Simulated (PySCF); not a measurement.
# C₃H₁₂GaNO: what the fields show

The calculation's input:

```
{"job": {"kind": "uv", "xc": "wB97X-D", "basis": "def2-SVPD", "nstates": 8, "ntriplets": 3}, "charge": 0, "multiplicity": 1}
C     -2.907892     0.405088     0.895351
C     -2.071722    -0.061829    -0.284025
O     -0.708145    -0.016913     0.080715
C      0.242887    -0.509515    -0.916965
Ga     1.344356     0.200845     0.588318
N      3.499827    -0.130741     0.147885
H     -2.763582    -0.266492     1.738261
H     -3.960686     0.427150     0.627950
H     -2.590832     1.402359     1.192176
H     -2.238665     0.588536    -1.156446
H     -2.339553    -1.091981    -0.564928
H      0.031914    -1.569581    -1.118366
H      0.085474     0.031743    -1.861400
H      1.464501     1.735634     0.668115
H      1.349031    -0.601721     1.900601
H      4.057822     0.267317     0.899460
H      3.775771     0.318304    -0.722807
H      3.720736    -1.121885     0.080167
```

Launched as:

```sh
OMP_NUM_THREADS=1 python probes_run.py task.json out
```

Geometry: GFN2-xTB.

Method: wB97X-D/def2-SVPD, SCF density, gas phase (PySCF).

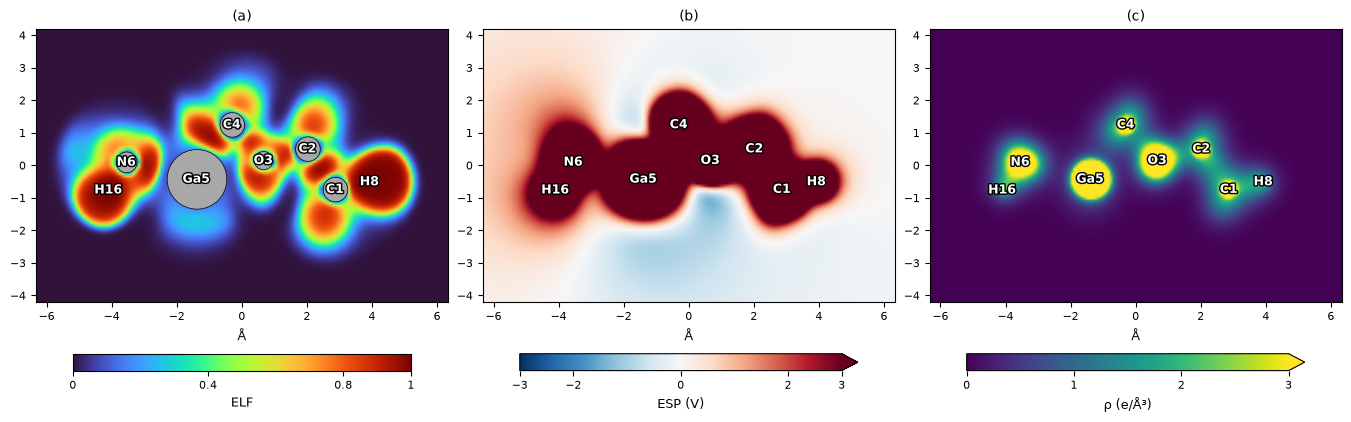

Figure 1. (a) electron localisation function; (b) molecular electrostatic potential; (c) electron density on the plane of atoms O3, Ga5 and N6. Grey discs cover the atomic cores in the ELF map.

**Read the bonding off the picture.**

Atoms in the plane: C, O, Ga, N and H. C–O (1.41 Å): the density is about 2.1 e/Å³ at the midpoint, with its minimum of 1.7 e/Å³ about 0.5 Å from C; the ELF peaks at about 0.90 between the atoms: a shared but strongly polarised pair. C–C (1.52 Å): ρ at the midpoint is about 1.7 e/Å³; the ELF peaks at about 0.95 between the atoms; localised, covalent bonding. C–Ga (2.00 Å): ρ is about 0.71 e/Å³ halfway; the ELF peaks at about 0.90 in the valence shell of C, 0.7 Å from its nucleus, and is about 0.50 at the midpoint. Ga–O (2.13 Å): ρ is about 0.36 e/Å³ halfway; the ELF is about 0.10 at the midpoint. Ga–N (2.22 Å): the density is about 0.38 e/Å³ at the midpoint; the ELF peaks at about 0.95 in the valence shell of N, 0.6 Å from its nucleus, and is about 0.25 at the midpoint. In this plane, outside the dense part of the molecule, the potential is most negative (−1.4 V) near O3.

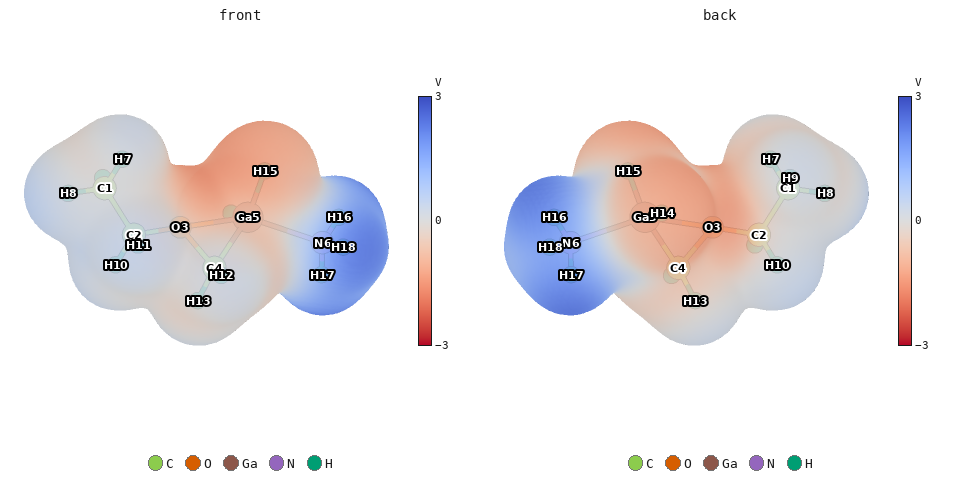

Figure 2. The electrostatic potential painted on the density surface at 0.002 e/bohr³, seen from the front and from behind; the colour scale runs from red (negative) to blue (positive).

**Where is the surface potential most negative and most positive?**

The most negative region (about −1.5 V) lies over O3, the most positive (about +2.3 V) over H16, H17 and H18. O3 is a likely acceptor of a hydrogen bond.

**How polar is the molecule by this calculation?**

Its dipole moment is 3.75 D.

Timing: the TDDFT wB97X-D/def2-SVPD run behind this (18 atoms in its input) needed 2.6 min of wall time on one thread of Arm Neoverse V1, with a peak memory of 0.99 GiB. The host was shared with other jobs, which can slow a run.
